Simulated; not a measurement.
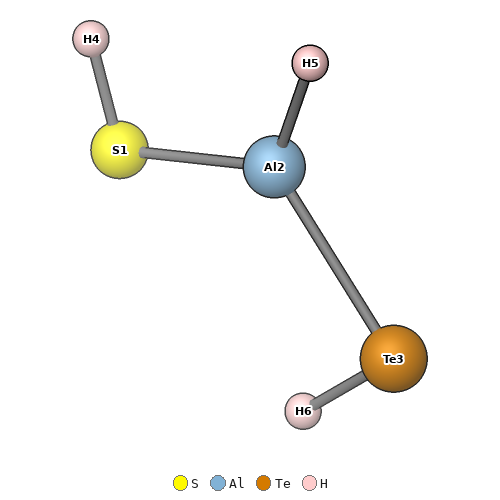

The system is AlH₃STe (SMILES [SH][AlH][TeH]) with the probe H2O; the picture shows it without the atoms that are moved over the map. The probe is moved over a plane parallel to the molecule's main plane, 2.10 Å above it. Coordinates scanned: (1) x of the probe's H atom; (2) y of the probe's H atom. Nothing is relaxed (molecule and probe rigid, the probe upright with H nearest the plane). The scan uses a 13 × 13 grid. All energies are given in cm⁻¹ relative to molecule and probe far apart, each relaxed in its own basis (no counterpoise correction). These are results of RKS PBE0-D4/def2-SVPD, not measurements.

Range: x of the probe's H atom from −3.90 to 3.90 Å; y of the probe's H atom from −3.90 to 3.90 Å.

**What landscape does the calculation give?**

The lowest grid point is at x of the probe's H atom = −2.60 Å, y of the probe's H atom = −1.30 Å, −893 cm⁻¹ from molecule and probe far apart, each relaxed in its own basis (no counterpoise correction). A higher local minimum lies near x of the probe's H atom = 0.00 Å, y of the probe's H atom = 3.25 Å (256 cm⁻¹ above the lowest at that grid point). The highest grid point, x of the probe's H atom = 0.00 Å, y of the probe's H atom = 0.65 Å, lies 2892 cm⁻¹ above the lowest. Fitted over the points near the minimum, the curvatures are about 0.025 and 0.1 eV/Å² along the soft and the stiff direction.

| y of the probe's H atom ↓, x of the probe's H atom → | −3.90 | −3.25 | −2.60 | −1.95 | −1.30 | −0.65 | 0.00 | 0.65 | 1.30 | 1.95 | 2.60 | 3.25 | 3.90 |
| --- | --- | --- | --- | --- | --- | --- | --- | --- | --- | --- | --- | --- | --- |
| 3.90 | 10 | −34 | −109 | −218 | −340 | −438 | −469 | −420 | −316 | −205 | −122 | −69 | −38 |
| 3.25 | 24 | −25 | −118 | −262 | −434 | −582 | −637 | −571 | −430 | −281 | −168 | −97 | −56 |
| 2.60 | 41 | 7 | −67 | −182 | −324 | −467 | −526 | −477 | −384 | −282 | −193 | −128 | −83 |
| 1.95 | 43 | 55 | 50 | 55 | 136 | 281 | 330 | 166 | −45 | −142 | −157 | −150 | −128 |
| 1.30 | −9 | 46 | 96 | 222 | 641 | 1402 | 1726 | 1135 | 447 | 141 | −8 | −140 | −191 |
| 0.65 | −171 | −118 | −37 | 86 | 510 | 1480 | 2000 | 1364 | 759 | 662 | 374 | −66 | −265 |
| 0.00 | −421 | −405 | −302 | −260 | −176 | 358 | 819 | 741 | 970 | 1435 | 960 | 74 | −313 |
| −0.65 | −644 | −713 | −663 | −645 | −708 | −560 | −262 | 111 | 905 | 1598 | 1097 | 135 | −302 |
| −1.30 | −719 | −857 | −893 | −867 | −859 | −805 | −633 | −277 | 351 | 830 | 592 | 35 | −249 |
| −1.95 | −633 | −757 | −807 | −779 | −726 | −676 | −589 | −398 | −97 | 126 | 85 | −95 | −190 |
| −2.60 | −470 | −546 | −567 | −532 | −479 | −444 | −402 | −310 | −189 | −113 | −111 | −134 | −131 |
| −3.25 | −302 | −345 | −350 | −321 | −280 | −249 | −220 | −180 | −141 | −120 | −111 | −98 | −76 |
| −3.90 | −170 | −188 | −187 | −168 | −140 | −115 | −97 | −84 | −75 | −70 | −62 | −50 | −35 |

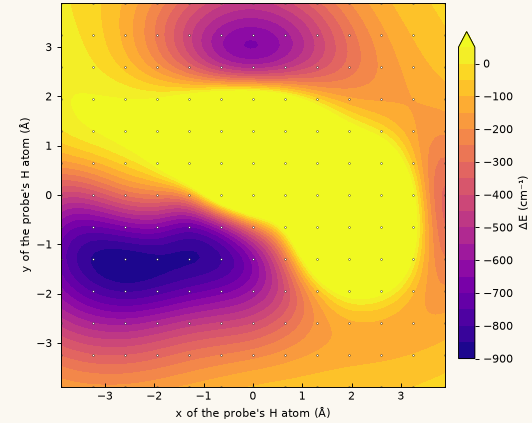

The picture shows filled contours, dots at the grid points, one colour for all values above the top of the scale. Between grid points the surface is interpolated.

The whole map (169 points run) took 54 min on 1 thread of Arm Neoverse N1 (shared host).
